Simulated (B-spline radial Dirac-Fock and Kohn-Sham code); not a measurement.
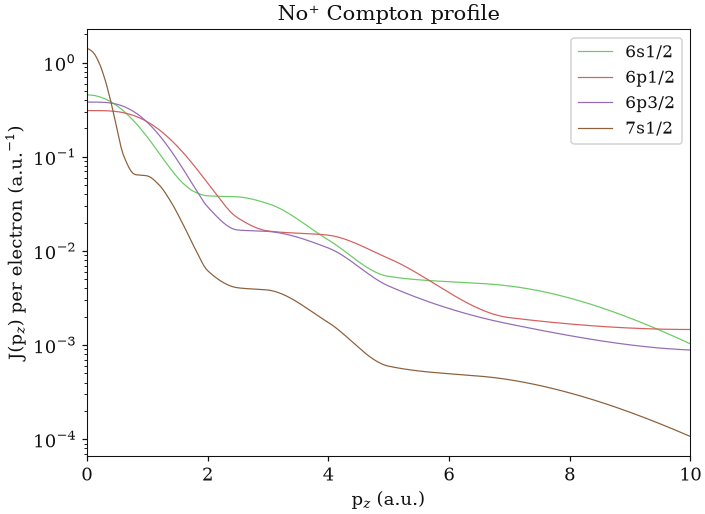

Compton profiles of the subshells 6s1/2, 6p1/2, 6p3/2 and 7s1/2, per electron. The figure is for nobelium in charge state +1 (No⁺) ([Rn] 5f13 7s2), which is not the ground configuration. The calculation used the impulse approximation on Dirac–Fock orbitals (average of configuration) (a radial B-spline solver). Open shells are averaged over j.

Question: Which of the subshells shown has the highest J(0), and what does that say?

Answer: 7s1/2, J(0) = 1.41 a.u.⁻¹. J(0) is half the mean of 1/p, so of those shown it has the most weight at low momentum.

Question: Which of them has the largest mean momentum?

Answer: 6p1/2, ⟨p⟩ = 2.84 a.u.
